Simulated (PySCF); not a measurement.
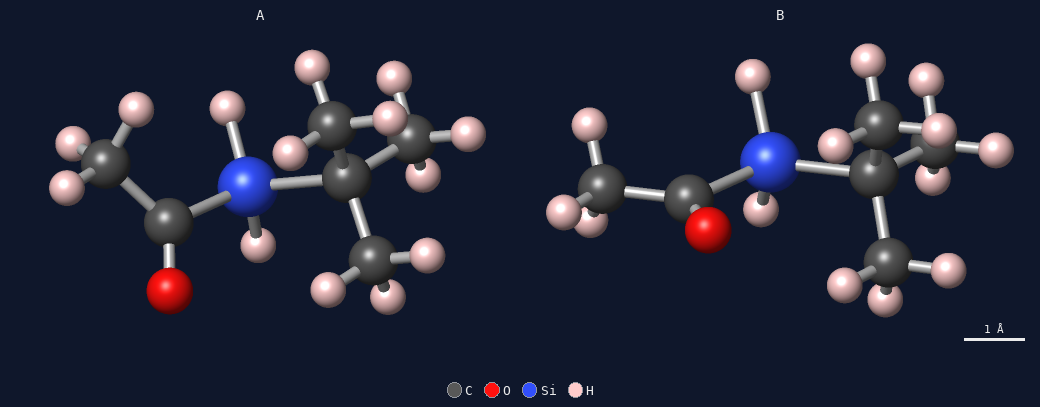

Two geometries of C6H14OSi, drawn at one scale. One is the start of a relaxation, the other its converged end. A ball-and-stick model, seen face on.

The calculation used PySCF 2.14.0, density-fitted response routines, PBE0-D3(BJ)/def2-SVP geometry optimisation, gas phase. 

> Which geometry has the lower energy?

Structure B is the relaxed one. The start comes from GFN2-xTB. Its atoms were then displaced at random by about 0.01 Å. The largest move after the best rigid fit is that of an H atom, 1.53 Å. Largest moves by element: H 1.53 Å, O 1.48 Å, C 0.70 Å, Si 0.55 Å. Near-neighbour distances that change, for instance: C–Si 1.954 → 1.897 Å, C–Si 1.899 → 1.948 Å, H–Si 1.454 → 1.500 Å, C–H 1.072 → 1.100 Å. Among the angles between lasting bonds that change: C–Si–C 106.4° → 111.1°, H–Si–H 112.1° → 107.5°, C–Si–H 108.5° → 111.5°. Among other motions, groups turn about C–Si by about 65°. Over 21 geometry steps the energy falls by 22.6 kJ/mol.

Time and hardware: the PBE0-D3(BJ)/def2-SVP geometry optimisation behind this (22 atoms in its input) needed 12 min of wall time on one thread of Arm Neoverse N1, with a peak memory of 0.95 GiB. The host was shared, so the time is rough.
